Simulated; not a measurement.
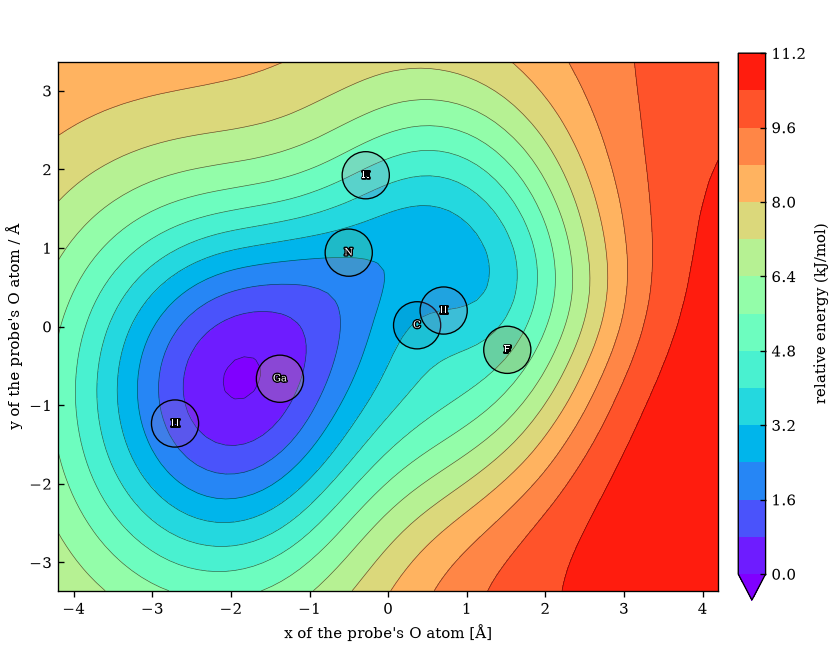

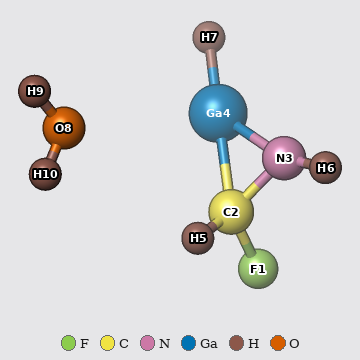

Energy landscape of CH₃FGaN (SMILES F[CH]1[NH][GaH]1) with the probe H2O. The probe is moved over a plane parallel to the molecule's main plane, 3.81 Å above it. Coordinates scanned: (1) x of the probe's O atom; (2) y of the probe's O atom. Nothing is relaxed (molecule and probe rigid, the probe upright with O nearest the plane). The scan uses a 21 × 17 grid. Energies are in kJ/mol, from the lowest grid point. The calculation used an electronic-structure code, RKS PBE0-D4/def2-SVPD.

In the figure: filled contours, labelled circles for the molecule's atoms, projected on the plane. Between grid points the surface is interpolated. The second picture is the structure at the lowest point.

Describe this landscape.

The lowest grid point is at x of the probe's O atom = −1.68 Å, y of the probe's O atom = −0.42 Å. No other kind of well shows on this grid. The highest grid point, x of the probe's O atom = 4.20 Å, y of the probe's O atom = −1.68 Å, lies 11.1 kJ/mol above the lowest. Fitted over the points near the minimum, the curvatures are about 0.024 and 0.04 eV/Å² along the soft and the stiff direction.

The input of one point:

```yaml
crystal:
  periodic: [false, false, false]
  atoms:
    - { symbol: F, position_ang: [1.514097, -0.294959, -0.246018] }
    - { symbol: C, position_ang: [0.366855, 0.01701, 0.481934] }
    - { symbol: "N", position_ang: [-0.502907, 0.940858, -0.147873] }
    - { symbol: Ga, position_ang: [-1.378045, -0.662909, -0.088042] }
    - { symbol: H, position_ang: [0.704495, 0.204822, 1.511918] }
    - { symbol: H, position_ang: [-0.286369, 1.925686, -0.262339] }
    - { symbol: H, position_ang: [-2.712379, -1.232429, -0.585317] }
    - { symbol: O, position_ang: [-1.68, -0.42, 3.81] }
    - { symbol: H, position_ang: [-2.442903, -0.42, 4.394068] }
    - { symbol: H, position_ang: [-0.917097, -0.42, 4.394068] }
basis:
  gaussian: { orbitals: def2-SVPD }
hamiltonian:
  xc: pbe0
  dispersion: d4
output:
  forces: true
```

Each point was launched as `dft run input.yaml --threads 1 --pin off --max-ram 2560MiB --backend cpu --events-out ev --progress --plain --runs-dir out`. The whole map (357 points run) took 26 min on 1 thread of AMD EPYC 9R45 (Zen 5), on a shared host.
